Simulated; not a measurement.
## Electronic structure of CH7Si···AsH2 in real space

```yaml
atoms:
  - { symbol: Si, position_ang: [-1.2383, -0.0876, -0.0931] }
  - { symbol: C, position_ang: [0.4357, 1.2378, 0.2347] }
  - { symbol: H, position_ang: [-1.5427, -0.4470, -1.4968] }
  - { symbol: H, position_ang: [-1.6832, -0.9316, 1.0402] }
  - { symbol: H, position_ang: [-2.0319, 1.1833, 0.1076] }
  - { symbol: H, position_ang: [0.4415, -0.0682, -0.0005] }
  - { symbol: As, position_ang: [0.6268, -2.0992, -0.3462] }
  - { symbol: H, position_ang: [0.0955, 1.5965, 1.2050] }
  - { symbol: H, position_ang: [1.5223, 1.0998, 0.2618] }
  - { symbol: H, position_ang: [0.1818, 1.9236, -0.5727] }
  - { symbol: H, position_ang: [1.4830, -1.9057, 0.9044] }
  - { symbol: H, position_ang: [1.7097, -1.5017, -1.2443] }
```

A transition-state structure; geometry: PBE0-D4/def2-TZVP.

Method: RKS PBE0-D4/def2-TZVPP.

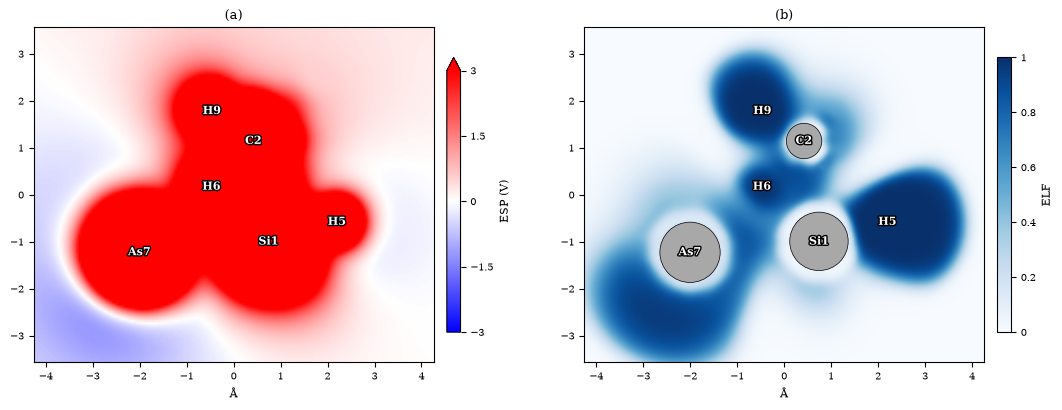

Figure 1. (a) molecular electrostatic potential; (b) ELF on the plane of atoms Si1, H6 and C2. Grey discs cover the atomic cores in the ELF map.

Question: Interpret the plot.

Answer:
- The section cuts through Si, C, H and As sites.
- As7···H6 (2.07 Å): the ELF climbs to about 0.95 towards the hydrogen, whose own shell it is.
- C–H (1.10 Å): the ELF climbs to about 1 towards the hydrogen: a covalent bond by its length.
- Outside the dense part of the complex the potential is most negative (−1.2 V) near As7.

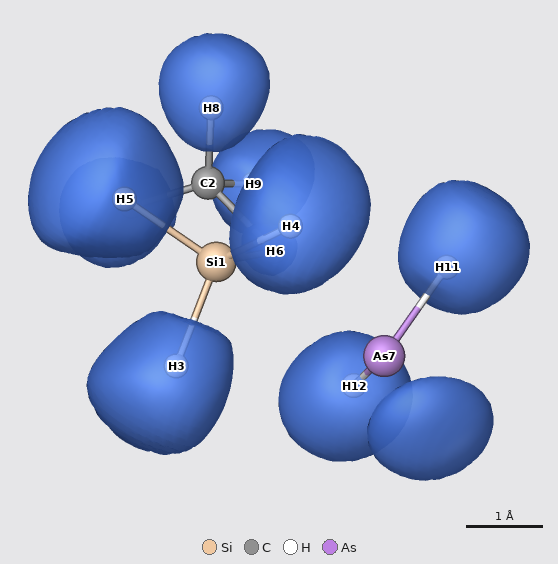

Figure 2. Isosurface of the electron localisation function at 0.9 (blue), seen at an oblique angle. Core shells and regions of very low density are left out.

Question: Describe the localisation domains.

Answer: The surface consists of nine regions around hydrogen nuclei and one lobe on As, pointing away from the bonds (lone pairs). Along the contacts the grid gives the following. C–H (1.09 Å): the ELF climbs to about 1 towards the hydrogen; an ordinary covalent bond to hydrogen.

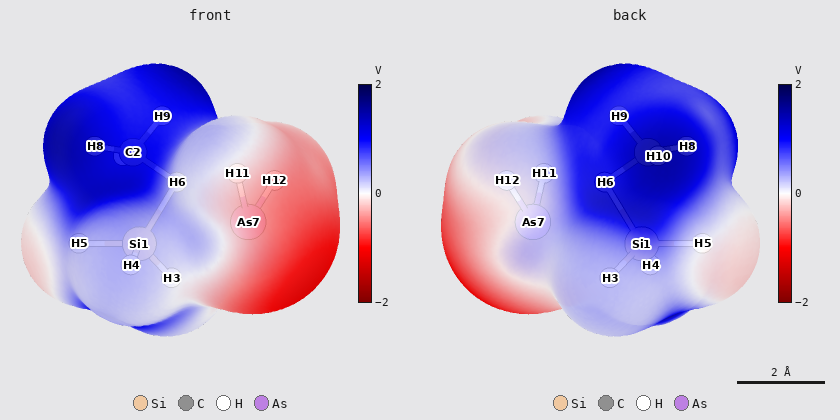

Figure 3. The molecular electrostatic potential painted on the density surface at 0.002 e/bohr³, seen from the front and from behind; red is negative and blue positive.

Question: Which sites attract a positive test charge, and which a negative one?

Answer: A positive charge is drawn to the negative regions and a negative charge to the positive ones. The most negative region (about −1.1 V) lies over As7, the most positive (about +1.5 V) over Si1, H8, H9 and H10.

The PBE0-D4/def2-TZVPP run behind this (12 atoms in its input) took 5.5 s (wall time) on 4 threads of Intel Xeon at 2.5 GHz. Launch command: `dft run in.yaml --threads 4 --pin off --events-out ev --progress --plain --max-ram 9574MiB`. The host was shared, so the time is rough. The program was a development build.
